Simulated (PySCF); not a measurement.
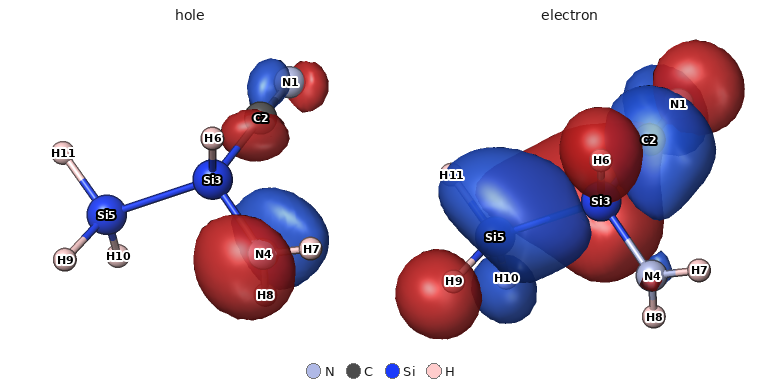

*CH$_{6}$N$_{2}$Si$_{2}$, SMILES `N#C[SiH](N)[SiH3]`. Leading natural transition orbital pair of S₂ (full linear response singlet states); the surfaces enclose about 78 % of each orbital's density.*

PySCF calculation, B3LYP/def2-SVP, gas phase; geometry: GFN2-xTB. No frequency check shows the geometry to be a minimum. Without diffuse functions Rydberg states are missing, so the states' numbers hold for this basis only.

Input script:

```python
import numpy as np
from pyscf import gto, scf, dft, tdscf
from pyscf.scf import atom_ks, atom_hf
from scipy.linalg import block_diag

def solve(mol, dm0=None, hcore=None):
    mf = (dft.UKS if mol.spin else dft.RKS)(mol, xc='b3lyp')
    mf.grids.level = 3
    mf = mf.density_fit(auxbasis='def2-universal-jkfit')
    mf.conv_tol, mf.max_cycle = 1e-8, 80
    if hcore is not None:
        mf.get_hcore = lambda *args: hcore
    mf.kernel(dm0)
    if not mf.converged:
        mf = mf.newton().run(mf.mo_coeff, mf.mo_occ, max_cycle=30)
    assert mf.converged, 'SCF not converged'
    return mf

mol = gto.M(atom='''
N      2.51978     1.26840    -0.29315
C      1.62856     0.61789     0.02008
Si     0.13722    -0.44243     0.46143
N      0.17059    -1.95103    -0.37139
Si    -1.78649     0.69804    -0.10989
H      0.40148    -0.79218     1.86234
H      0.92269    -2.60169    -0.20968
H     -0.12908    -2.00838    -1.33098
H     -2.98703    -0.04479     0.28176
H     -1.88435     0.94063    -1.55340
H     -1.83791     1.99896     0.55959
''', basis='def2-svp', charge=0, spin=0, verbose=4)
mf = solve(mol)
td = mf.TDDFT()
td.nstates, td.singlet, td.conv_tol = 4, True, 1e-5
td.kernel()
td.analyze()
x, y = np.array([p[0] for p in td.xy]), np.array([p[1] + 0 * p[0] for p in td.xy])
f, mu = td.oscillator_strength(), td.transition_dipole()
nto = [td.get_nto(state=i + 1, verbose=4) for i in range(len(td.e))]
# spherically averaged free atoms, for the promolecule
atm = atom_ks.get_atm_nrks(mol, xc='b3lyp')
pro = block_diag(*[(atm[a[0]][2] * atm[a[0]][3]) @ atm[a[0]][2].T for a in mol._atom])
np.savez('result.npz', e=td.e, f=f, ok=td.converged, w=[n[0] for n in nto], nto=[n[1] for n in nto], x=x, y=y, c=mf.mo_coeff, occ=mf.mo_occ, eps=mf.mo_energy, pro=pro, mu=mu)
```

Run with:

```sh
OMP_NUM_THREADS=1 python input.py
```

The run took 3 min on 1 thread of Intel(R) Xeon(R) 6975P-C (Granite Rapids), with other jobs on the host, peak memory 0.67 GiB.

Q: Characterise the state.

A: 6.25 eV (199 nm), f = 0.005, charge transfer, whose energy this functional puts too low; the leading pair carries 99 %; hole on N4 (65 %), Si3 (10 %) and C2 (7 %), electron on Si3 (24 %), Si5 (21 %) and N1 (18 %); their centroids lie 2.0 Å apart. In canonical orbitals it is mainly HOMO → LUMO+1 (98 %). The HOMO–LUMO gap is 6.73 eV.
